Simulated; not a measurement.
# Cl3FH3PTi: the cost of one run

All numbers below are computed with an electronic-structure code (RKS PBE0-D4/def2-SVP).

1 further run of the same task is left out (it didn't finish).

### 1 The structure to begin with

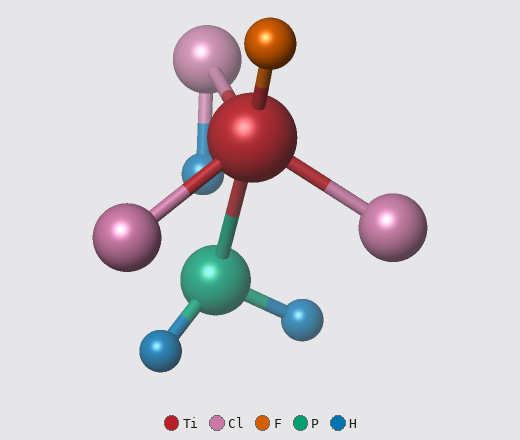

The starting structure, seen from a free direction (titanium red, chlorine pink, fluorine orange, phosphorus teal, hydrogen blue).

Structure file:

```xyz
9

Ti    0.0000    0.0000    0.0000
Cl    0.0000    0.0000    2.7200
Cl    2.2349    0.0000   -0.7892
F    -0.8619    1.4933   -0.6094
Cl   -1.1163   -1.9339   -0.7892
P     1.4196   -2.1558    0.8577
H     0.6234   -3.3255    0.7388
H     2.5899   -2.2982    0.0660
H     0.8393   -1.2745    2.1738
```

### 2 Pulling towards end A

Springs on the bonds that form and break draw the guess towards this end; the thresholds are loose.

input.yaml reads:

```yaml
crystal:
  periodic: [false, false, false]
  atoms:
    - { symbol: Ti, position_ang: [0.0, 0.0, 0.0] }
    - { symbol: Cl, position_ang: [0.0, 0.0, 2.72] }
    - { symbol: Cl, position_ang: [2.2349, 0.0, -0.7892] }
    - { symbol: F, position_ang: [-0.8619, 1.4933, -0.6094] }
    - { symbol: Cl, position_ang: [-1.1163, -1.9339, -0.7892] }
    - { symbol: P, position_ang: [1.4196, -2.1558, 0.8577] }
    - { symbol: H, position_ang: [0.6234, -3.3255, 0.7388] }
    - { symbol: H, position_ang: [2.5899, -2.2982, 0.066] }
    - { symbol: H, position_ang: [0.8393, -1.2745, 2.1738] }
basis:
  gaussian: { orbitals: def2-SVP }
hamiltonian:
  xc: pbe0
  dispersion: d4
relax:
  f_tol: 0.15
  max_steps: 25
  restrain:
    - { distance: [0, 5], at: 3.62, k: 30.0 }
    - { distance: [8, 1], at: 2.57, k: 30.0 }
    - { distance: [0, 1], at: 2.37, k: 30.0 }
    - { distance: [8, 5], at: 1.42, k: 30.0 }
```

Command:

```console
$ dft run input.yaml --threads 4 --pin off --max-ram 5120MiB --backend cpu --events-out ev --progress --plain --runs-dir out
```

Q: Estimate wall time and peak memory on 4 threads of Arm Neoverse V2, shared host.

About 39 s, with a peak of 0.42 GiB.
